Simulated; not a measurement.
## Geometry relaxation of Zn$_{7}$Ga$_{15}$YO$_{32}$ (part 1 of 2)

- system: Zn$_{7}$Ga$_{15}$YO$_{32}$ (defect cell, 55 atoms in the cell)
- method: DFT, PBEsol, PAW, plane waves

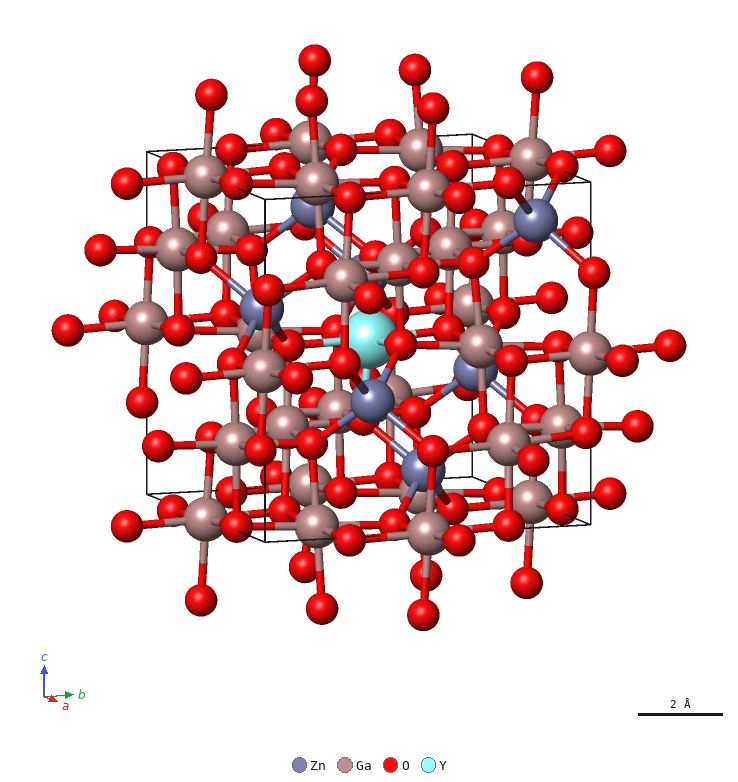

Fig. 1: The structure as given in the input (ball-and-stick view of the cell of the calculation, seen slightly off an axis; bonded neighbours outside the cell are drawn too).

Input file
```yaml
crystal:
  lattice:
    - [8.340016, 0.000000, 0.000000]
    - [0.000000, 8.340016, 0.000000]
    - [0.000000, 0.000000, 8.340016]
  atoms:
    - { symbol: Zn, position: [0.876645, 0.375122, 0.375103] }
    - { symbol: Zn, position: [0.376105, 0.873762, 0.371995] }
    - { symbol: Zn, position: [0.374104, 0.373709, 0.874280] }
    - { symbol: Zn, position: [0.872746, 0.878055, 0.875961] }
    - { symbol: Zn, position: [0.622990, 0.623032, 0.126964] }
    - { symbol: Zn, position: [0.621901, 0.127772, 0.623330] }
    - { symbol: Zn, position: [0.125660, 0.627939, 0.624068] }
    - { symbol: Ga, position: [0.500201, 0.999564, 0.996983] }
    - { symbol: Ga, position: [0.749801, 0.250215, 0.999141] }
    - { symbol: Ga, position: [0.750547, 0.002435, 0.251949] }
    - { symbol: Ga, position: [0.996682, 0.504200, 0.999966] }
    - { symbol: Ga, position: [0.246967, 0.751703, 0.000585] }
    - { symbol: Ga, position: [0.998484, 0.998949, 0.499842] }
    - { symbol: Ga, position: [0.254143, 0.252109, 0.497884] }
    - { symbol: Ga, position: [0.246485, 0.500439, 0.250659] }
    - { symbol: Ga, position: [0.500141, 0.248896, 0.252869] }
    - { symbol: Ga, position: [0.749846, 0.753756, 0.498561] }
    - { symbol: Ga, position: [0.249455, 0.003058, 0.749248] }
    - { symbol: Ga, position: [0.751435, 0.500382, 0.750671] }
    - { symbol: Ga, position: [0.996761, 0.749620, 0.247708] }
    - { symbol: Ga, position: [0.998649, 0.247605, 0.751636] }
    - { symbol: Ga, position: [0.500766, 0.749898, 0.749123] }
    - { symbol: O, position: [0.513652, 0.012226, 0.236466] }
    - { symbol: O, position: [0.742289, 0.237295, 0.239170] }
    - { symbol: O, position: [0.513814, 0.236517, 0.010816] }
    - { symbol: O, position: [0.737203, 0.008814, 0.008385] }
    - { symbol: O, position: [0.013487, 0.511152, 0.241502] }
    - { symbol: O, position: [0.239801, 0.736857, 0.234377] }
    - { symbol: O, position: [0.014865, 0.742997, 0.012750] }
    - { symbol: O, position: [0.235985, 0.511399, 0.012019] }
    - { symbol: O, position: [0.013774, 0.005521, 0.736788] }
    - { symbol: O, position: [0.235661, 0.236636, 0.733412] }
    - { symbol: O, position: [0.008103, 0.241084, 0.511132] }
    - { symbol: O, position: [0.238301, 0.011537, 0.511282] }
    - { symbol: O, position: [0.259942, 0.259746, 0.261268] }
    - { symbol: O, position: [0.488954, 0.488170, 0.261580] }
    - { symbol: O, position: [0.487855, 0.258957, 0.488751] }
    - { symbol: O, position: [0.265376, 0.487121, 0.489252] }
    - { symbol: O, position: [0.513881, 0.515781, 0.739526] }
    - { symbol: O, position: [0.740119, 0.734568, 0.741780] }
    - { symbol: O, position: [0.511186, 0.741215, 0.512781] }
    - { symbol: O, position: [0.738706, 0.513106, 0.514051] }
    - { symbol: O, position: [0.761471, 0.758846, 0.259180] }
    - { symbol: O, position: [0.995408, 0.987609, 0.268218] }
    - { symbol: O, position: [0.990126, 0.761651, 0.488684] }
    - { symbol: O, position: [0.761870, 0.988315, 0.487608] }
    - { symbol: O, position: [0.761535, 0.261804, 0.759454] }
    - { symbol: O, position: [0.991976, 0.489231, 0.761736] }
    - { symbol: O, position: [0.989300, 0.264174, 0.990344] }
    - { symbol: O, position: [0.757303, 0.486444, 0.992452] }
    - { symbol: O, position: [0.260194, 0.763729, 0.760752] }
    - { symbol: O, position: [0.491306, 0.988431, 0.759809] }
    - { symbol: O, position: [0.493507, 0.760173, 0.987570] }
    - { symbol: O, position: [0.260766, 0.986043, 0.989216] }
    - { symbol: Y, position: [0.501997, 0.500030, 0.497469] }
  symmetry: { detect: false }
kpoints:
  mp_grid: { grid: [1, 1, 1], shift: [0.25, 0.25, 0.25] }
hamiltonian:
  xc: pbesol
scf:
  occupations: { method: fermi_dirac, width: 0.01 }
relax:
  f_tol: 0.03
  max_steps: 80
  escape_saddle: false
  adjacent_minimum: "off"
output:
  forces: true
  eigenvalues: true
  populations: true
  write_density: true
  write_potential: true
  elf: true
  volumetric_format: npy
```

Run as:
```bash
dft run in.yaml --threads 8 --pin off --max-ram 13300MiB --runs-dir r --events-out ev --progress --plain
```

The program's output
```
Pseudopotentials: kind: paw
Functional definition: PBEsol
  exchange = pbesol_x
  correlation = pbesol_c
Crystal: 55 atoms, lattice volume = 580.097 Å³
Basis set: ecut = 420 eV, 11363 PW (Γ), exchange–correlation on 120×120×120 points (8 copies of the dense FFT grid, shifted against one another)
Bands: 296, of which v1, the nominal top of the filled ones, is band 241 counted from 1 (240 counted from 0)
Symmetry: 1 space group operations
k-points: 1
Non-local potential: Zn, projectors of the file, l = 0: 2, l = 1: 2, l = 2: 3, l = 3: 1
Non-local potential: Ga, projectors of the file, l = 0: 2, l = 1: 2, l = 2: 3, l = 3: 1
Non-local potential: O, projectors of the file, l = 0: 2, l = 1: 2, l = 2: 1
Non-local potential: Y, projectors of the file, l = 0: 3, l = 1: 2, l = 2: 2, l = 3: 1
PAW form: soft (Blöchl's): semilocal exchange-correlation on the pseudo side does not see the compensation charge
PAW frozen core: Zn, regenerated for the run's functional, and the local potential with it (the file was generated under x = pbe(κ = 0.804, μ = 0.2195149727645171), c = pbe(β = 0.06672455060314922))
PAW frozen core: Ga, regenerated for the run's functional, and the local potential with it (the file was generated under x = pbe(κ = 0.804, μ = 0.2195149727645171), c = pbe(β = 0.06672455060314922))
PAW frozen core: O, regenerated for the run's functional, and the local potential with it (the file was generated under x = pbe(κ = 0.804, μ = 0.2195149727645171), c = pbe(β = 0.06672455060314922))
PAW frozen core: Y, regenerated for the run's functional, and the local potential with it (the file was generated under x = pbe(κ = 0.804, μ = 0.2195149727645171), c = pbe(β = 0.06672455060314922))
PAW one-centre angular grid: Zn, 590 points (default); XC on 64 Gauss nodes
PAW one-centre angular grid: Ga, 590 points (default); XC on 64 Gauss nodes
PAW one-centre angular grid: O, 110 points (default); XC on 64 Gauss nodes
PAW one-centre angular grid: Y, 590 points (default); XC on 64 Gauss nodes
Initial density: superposition of atomic densities (neutral atoms: chi_scale 0, normalization atom), corrected by the library's trained network
Initial wavefunctions: pseudopotential atomic-orbital guess
Functional: x = pbesol(κ = 0.804, μ = 0.12345679012345678), c = pbesol(β = 0.046)
SCF iter   1: F=—  HF=-100872.032198 eV  |F-HF|=—  |Δ(HF+E_count)|=         —  Δρ=2.81e-2  dr2=5.45e0  ethr=1.77e-3  ⟨swp⟩=6.0  Hψ=1047  notcnv=0  defer=42
preconditioner: auto → LDOS  [metal: Δε(μ)=0.014 eV  Ē_g=16.378 eV  σ=0.010 eV  W_gap=0.33  n_scr=178 (ndim 8)  ℏωp=33.8 eV  f_vac=0.044  D(μ)=89.16/eV (n_scr^D=1364)  β→1.0]
SCF iter   2: F=—  HF=-100871.636109 eV  |F-HF|=—  |Δ(HF+E_count)|=   3.96e-1  Δρ=2.79e-2  dr2=4.08e0  ethr=1.13e-3  ⟨swp⟩=2.0  Hψ=471  notcnv=0  defer=50
SCF iter   3: F=—  HF=-100871.377336 eV  |F-HF|=—  |Δ(HF+E_count)|=   2.59e-1  Δρ=2.00e-2  dr2=3.07e0  ethr=8.47e-4  ⟨swp⟩=2.0  Hψ=378  notcnv=0  defer=50
SCF iter   4: F=—  HF=-100871.323547 eV  |F-HF|=—  |Δ(HF+E_count)|=   5.38e-2  Δρ=1.76e-2  dr2=2.27e0  ethr=6.37e-4  ⟨swp⟩=1.0  Hψ=341  notcnv=0  defer=50
SCF iter   5: F=—  HF=-100871.236364 eV  |F-HF|=—  |Δ(HF+E_count)|=   8.72e-2  Δρ=3.15e-2  dr2=8.34e0  ethr=4.71e-4  ⟨swp⟩=2.0  Hψ=250  notcnv=0  defer=50  recentre
SCF iter   6: F=—  HF=-100871.235848 eV  |F-HF|=—  |Δ(HF+E_count)|=   5.17e-4  Δρ=1.21e-2  dr2=1.17e0  ethr=4.71e-4  ⟨swp⟩=1.0  Hψ=341  notcnv=0  defer=50
SCF iter   7: F=—  HF=-100871.312846 eV  |F-HF|=—  |Δ(HF+E_count)|=   7.70e-2  Δρ=4.27e-2  dr2=1.44e1  ethr=2.42e-4  ⟨swp⟩=2.0  Hψ=249  notcnv=0  defer=50  recentre
SCF iter   8: F=—  HF=-100871.226008 eV  |F-HF|=—  |Δ(HF+E_count)|=   8.68e-2  Δρ=3.84e-2  dr2=1.20e1  ethr=2.42e-4  ⟨swp⟩=2.0  Hψ=247  notcnv=0  defer=50
SCF iter   9: F=—  HF=-100871.181700 eV  |F-HF|=—  |Δ(HF+E_count)|=   4.43e-2  Δρ=3.16e-2  dr2=8.09e0  ethr=2.42e-4  ⟨swp⟩=1.0  Hψ=246  notcnv=0  defer=50
SCF iter  10: F=—  HF=-100871.118311 eV  |F-HF|=—  |Δ(HF+E_count)|=   6.34e-2  Δρ=1.00e-2  dr2=7.23e-1  ethr=2.42e-4  ⟨swp⟩=1.0  Hψ=341  notcnv=0  defer=50
SCF iter  11: F=—  HF=-100871.158602 eV  |F-HF|=—  |Δ(HF+E_count)|=   4.03e-2  Δρ=3.27e-2  dr2=8.38e0  ethr=1.50e-4  ⟨swp⟩=2.0  Hψ=250  notcnv=0  defer=50  recentre
SCF iter  12: F=—  HF=-100871.097885 eV  |F-HF|=—  |Δ(HF+E_count)|=   6.07e-2  Δρ=5.25e-3  dr2=1.65e-1  ethr=1.50e-4  ⟨swp⟩=2.0  Hψ=250  notcnv=0  defer=50
SCF iter  13: F=—  HF=-100871.102377 eV  |F-HF|=—  |Δ(HF+E_count)|=   4.49e-3  Δρ=7.93e-3  dr2=3.41e-1  ethr=3.42e-5  ⟨swp⟩=2.0  Hψ=463  notcnv=0  defer=50
SCF iter  14: F=—  HF=-100871.089570 eV  |F-HF|=—  |Δ(HF+E_count)|=   1.28e-2  Δρ=4.56e-3  dr2=1.23e-1  ethr=3.42e-5  ⟨swp⟩=1.0  Hψ=246  notcnv=0  defer=50
SCF iter  15: F=—  HF=-100871.085461 eV  |F-HF|=—  |Δ(HF+E_count)|=   4.11e-3  Δρ=1.79e-3  dr2=2.20e-2  ethr=2.55e-5  ⟨swp⟩=1.0  Hψ=246  notcnv=0  defer=50
SCF iter  16: F=—  HF=-100871.085163 eV  |F-HF|=—  |Δ(HF+E_count)|=   2.98e-4  Δρ=9.72e-4  dr2=6.79e-3  ethr=4.56e-6  ⟨swp⟩=1.0  Hψ=296  notcnv=0  defer=50
SCF iter  17: F=—  HF=-100871.084817 eV  |F-HF|=—  |Δ(HF+E_count)|=   3.46e-4  Δρ=7.57e-4  dr2=2.91e-3  ethr=1.41e-6  ⟨swp⟩=2.0  Hψ=247  notcnv=0  defer=50
SCF iter  18: F=—  HF=-100871.084711 eV  |F-HF|=—  |Δ(HF+E_count)|=   1.06e-4  Δρ=6.22e-4  dr2=2.36e-3  ethr=6.04e-7  ⟨swp⟩=2.0  Hψ=454  notcnv=0  defer=50
SCF iter  19: F=—  HF=-100871.084597 eV  |F-HF|=—  |Δ(HF+E_count)|=   1.14e-4  Δρ=3.64e-4  dr2=8.72e-4  ethr=4.90e-7  ⟨swp⟩=1.0  Hψ=246  notcnv=0  defer=50
SCF iter  20: F=—  HF=-100871.084561 eV  |F-HF|=—  |Δ(HF+E_count)|=   3.65e-5  Δρ=2.14e-4  dr2=3.56e-4  ethr=1.81e-7  ⟨swp⟩=1.0  Hψ=246  notcnv=0  defer=50
relax step   1: F+E_penalty+E_count = -100871.08448321 eV  Δ(F+E_penalty+E_count) = +0.000e0 eV  max|allowed force component| = 5.316e0 eV/Å  Δτ_max = 0.0000 Å  (24 SCF iters, dr2 threshold 2.25e-5 eV, accepted)
Initial density: handed on by an earlier stage of this run
Initial wavefunctions: those handed on with the density
preconditioner: auto → LDOS  [metal: Δε(μ)=0.012 eV  Ē_g=16.460 eV  σ=0.010 eV  W_gap=0.30  n_scr=178 (ndim 8)  ℏωp=33.8 eV  f_vac=0.038  D(μ)=96.36/eV (n_scr^D=1574)  β→1.0]
relax step   2: F+E_penalty+E_count = -100874.08122681 eV  Δ(F+E_penalty+E_count) = -2.997e0 eV  max|allowed force component| = 7.573e-1 eV/Å  Δτ_max = 0.1790 Å  (17 SCF iters, dr2 threshold 1.00e-4 eV, accepted)
preconditioner: auto → LDOS  [metal: Δε(μ)=0.008 eV  Ē_g=16.455 eV  σ=0.010 eV  W_gap=0.20  n_scr=178 (ndim 8)  ℏωp=33.8 eV  f_vac=0.040  D(μ)=108.80/eV (n_scr^D=1934)  β→1.0]
relax step   3: F+E_penalty+E_count = -100874.36352235 eV  Δ(F+E_penalty+E_count) = -2.823e-1 eV  max|allowed force component| = 1.845e-1 eV/Å  Δτ_max = 0.0763 Å  (16 SCF iters, dr2 threshold 3.58e-5 eV, accepted)
preconditioner: auto → LDOS  [metal: Δε(μ)=0.004 eV  Ē_g=16.430 eV  σ=0.010 eV  W_gap=0.11  n_scr=178 (ndim 8)  ℏωp=33.8 eV  f_vac=0.040  D(μ)=99.32/eV (n_scr^D=1742)  β→1.0]
SCF iter  12: F=—  HF=-100874.379571 eV  |F-HF|=—  |Δ(HF+E_count)|=   4.45e-7  Δρ=2.48e-5  dr2=5.54e-6  ethr=1.88e-9  ⟨swp⟩=2.0  Hψ=247  notcnv=0  defer=50
SCF iter  13: F=—  HF=-100874.379571 eV  |F-HF|=—  |Δ(HF+E_count)|=   3.76e-7  Δρ=1.75e-5  dr2=2.83e-6  ethr=1.15e-9  ⟨swp⟩=1.0  Hψ=246  notcnv=0  defer=50
SCF iter  14: F=-100874.379570 eV  HF=-100874.379571 eV  |F-HF|=1.27e-6  |Δ(HF+E_count)|=   1.57e-7  Δρ=1.28e-5  dr2=1.38e-6  ethr=4.41e-10  ⟨swp⟩=17.0  Hψ=2396  notcnv=0
SCF 4 converged in 14 iterations: F = -100874.379570 eV  dr2 = 1.38e-6
  greatest PAW one-centre occupation: 0.998 electrons in one spin orbital (limit 2), on the Ga atom at site 10 (counted from 0), in its partial waves of l = 2
relax step   4: F+E_penalty+E_count = -100874.37956954 eV  Δ(F+E_penalty+E_count) = -1.605e-2 eV  max|allowed force component| = 5.038e-2 eV/Å  Δτ_max = 0.0187 Å  (14 SCF iters, dr2 threshold 2.13e-6 eV, accepted)
SCF iter   1: F=—  HF=-100874.381169 eV  |F-HF|=—  |Δ(HF+E_count)|=         —  Δρ=9.24e-4  dr2=4.09e-3  ethr=2.77e-6  ⟨swp⟩=2.0  Hψ=591  notcnv=0  defer=50
preconditioner: auto → LDOS  [metal: Δε(μ)=0.001 eV  Ē_g=16.428 eV  σ=0.010 eV  W_gap=0.04  n_scr=178 (ndim 8)  ℏωp=33.8 eV  f_vac=0.040  D(μ)=101.39/eV (n_scr^D=1742)  β→1.0]
SCF iter   2: F=—  HF=-100874.380806 eV  |F-HF|=—  |Δ(HF+E_count)|=   3.63e-4  Δρ=4.47e-4  dr2=1.00e-3  ethr=8.49e-7  ⟨swp⟩=2.0  Hψ=475  notcnv=0  defer=50
SCF iter   3: F=—  HF=-100874.380708 eV  |F-HF|=—  |Δ(HF+E_count)|=   9.75e-5  Δρ=3.14e-4  dr2=8.44e-4  ethr=2.08e-7  ⟨swp⟩=2.0  Hψ=456  notcnv=0  defer=50
SCF iter   4: F=—  HF=-100874.380697 eV  |F-HF|=—  |Δ(HF+E_count)|=   1.10e-5  Δρ=1.75e-4  dr2=2.99e-4  ethr=1.75e-7  ⟨swp⟩=1.0  Hψ=246  notcnv=0  defer=50
SCF iter   5: F=—  HF=-100874.380669 eV  |F-HF|=—  |Δ(HF+E_count)|=   2.84e-5  Δρ=8.64e-5  dr2=6.57e-5  ethr=6.21e-8  ⟨swp⟩=1.0  Hψ=246  notcnv=0  defer=50
SCF iter   6: F=—  HF=-100874.380530 eV  |F-HF|=—  |Δ(HF+E_count)|=   1.39e-4  Δρ=2.93e-5  dr2=7.92e-6  ethr=1.36e-8  ⟨swp⟩=1.0  Hψ=246  notcnv=0  defer=50
SCF iter   7: F=—  HF=-100874.380530 eV  |F-HF|=—  |Δ(HF+E_count)|=   3.84e-7  Δρ=2.20e-5  dr2=4.84e-6  ethr=1.64e-9  ⟨swp⟩=3.0  Hψ=502  notcnv=0  defer=50
SCF iter   8: F=—  HF=-100874.380529 eV  |F-HF|=—  |Δ(HF+E_count)|=   3.69e-7  Δρ=1.80e-5  dr2=2.96e-6  ethr=1.00e-9  ⟨swp⟩=1.0  Hψ=246  notcnv=0  defer=50
SCF iter   9: F=—  HF=-100874.380529 eV  |F-HF|=—  |Δ(HF+E_count)|=   3.54e-7  Δρ=1.24e-5  dr2=1.17e-6  ethr=6.14e-10  ⟨swp⟩=2.0  Hψ=247  notcnv=0  defer=50
SCF iter  10: F=—  HF=-100874.380529 eV  |F-HF|=—  |Δ(HF+E_count)|=   9.22e-8  Δρ=1.03e-5  dr2=7.48e-7  ethr=2.43e-10  ⟨swp⟩=2.0  Hψ=486  notcnv=0  defer=50
SCF iter  11: F=—  HF=-100874.380529 eV  |F-HF|=—  |Δ(HF+E_count)|=   1.93e-8  Δρ=8.02e-6  dr2=4.83e-7  ethr=1.55e-10  ⟨swp⟩=1.0  Hψ=246  notcnv=0  defer=50
SCF iter  12: F=—  HF=-100874.380529 eV  |F-HF|=—  |Δ(HF+E_count)|=   2.33e-8  Δρ=5.94e-6  dr2=2.54e-7  ethr=1.00e-10  ⟨swp⟩=2.0  Hψ=249  notcnv=0  defer=50
SCF iter  13: F=-100874.380529 eV  HF=-100874.380529 eV  |F-HF|=7.11e-8  |Δ(HF+E_count)|=   1.97e-8  Δρ=3.11e-6  dr2=7.98e-8  ethr=2.07e-11  ⟨swp⟩=13.0  Hψ=2156  notcnv=0
SCF 5 converged in 13 iterations: F = -100874.380529 eV  dr2 = 7.98e-8
  greatest PAW one-centre occupation: 0.998 electrons in one spin orbital (limit 2), on the Ga atom at site 7 (counted from 0), in its partial waves of l = 2
relax step   5: F+E_penalty+E_count = -100874.38052882 eV  Δ(F+E_penalty+E_count) = -9.593e-4 eV  max|allowed force component| = 2.595e-2 eV/Å  Δτ_max = 0.0043 Å  (13 SCF iters, accepted)
```

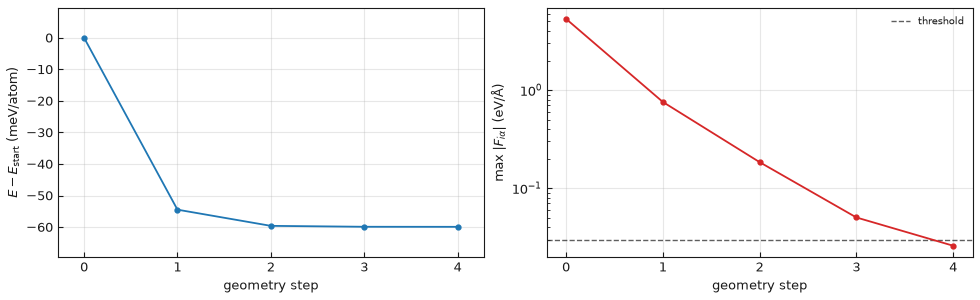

Fig. 2: Progress of the relaxation, step by step (the first geometry is step 0 here and step 1 in the log).

Cost: the PBEsol relaxation behind this (55 atoms in its input) took 26 s of wall time on 8 threads of Intel Xeon 6975P-C. The host was shared, so the time is rough. The program was a development build.
